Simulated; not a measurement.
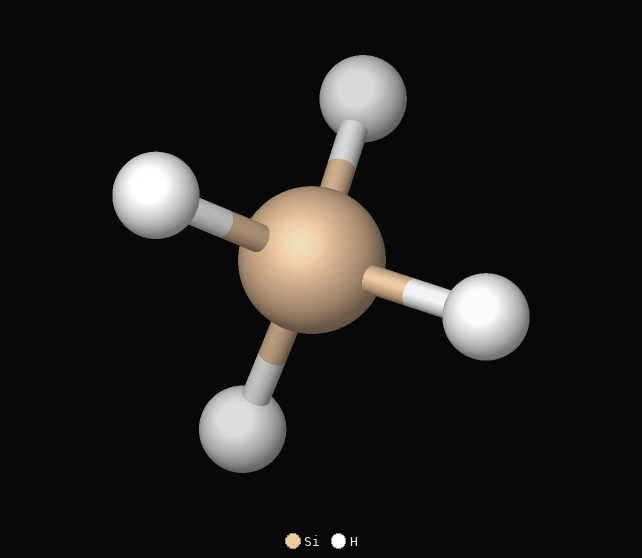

Computed geometry: PBE0-D4/def2-TZVP optimisation. Level of theory: RKS PBE0-D4/def2-TZVPP.

What does the calculation give?

The species is SiH₄.
- HOMO energy (Kohn–Sham orbital): −9.86 eV
- LUMO energy (Kohn–Sham orbital): 1.06 eV
- HOMO–LUMO gap: 10.92 eV

The PBE0-D4/def2-TZVPP run behind this (5 atoms in its input) took 0.3 s of wall time on 4 threads of Arm Neoverse V1. The host was shared, and the program was a development build.
